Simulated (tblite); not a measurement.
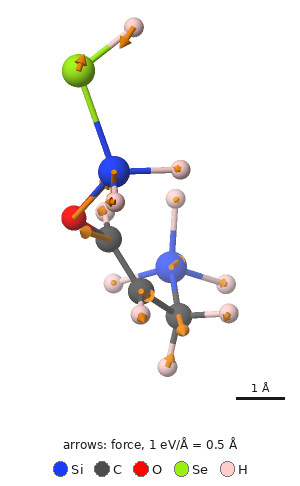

Starting geometry of C₃H₁₀OSeSi₂ with the computed forces as orange arrows. The picture is a ball-and-stick view, seen from a free direction.

Theory: tblite, GFN2-xTB geometry optimisation, gas phase. 

Question: What follows when this structure is relaxed?

Answer: It isn't relaxed: the largest force vector, on the O atom, is 2.48 eV/Å. The final displacements have little in common with the starting forces (cosine between the two patterns 0.14). The largest move after the best rigid fit is that of an H atom, 2.05 Å. Largest moves by element: H 2.05 Å, Se 1.02 Å, Si 0.65 Å, C 0.53 Å, O 0.41 Å. Near-neighbour distances that change, for instance: O–Si 1.761 → 1.612 Å, H–Se 1.530 → 1.434 Å, C–Si 1.847 → 1.914 Å, C–O 1.407 → 1.355 Å. Bond angles that change, for instance: C–O–Si 117.5° → 131.8°, Si–Se–H 107.8° → 96.3°, O–Si–Se 112.2° → 102.8°. Among other motions, groups turn about C–C by about 110°, C–O by about 85°, O–Si by about 60°. After 151 geometry steps the energy has fallen by 1.043 eV.

Timing: the GFN2-xTB geometry optimisation behind this (17 atoms in its input) took 2.2 s (wall time) on one thread of Arm Neoverse N1, with a peak memory of 0.18 GiB. The host was shared, so the time is rough.
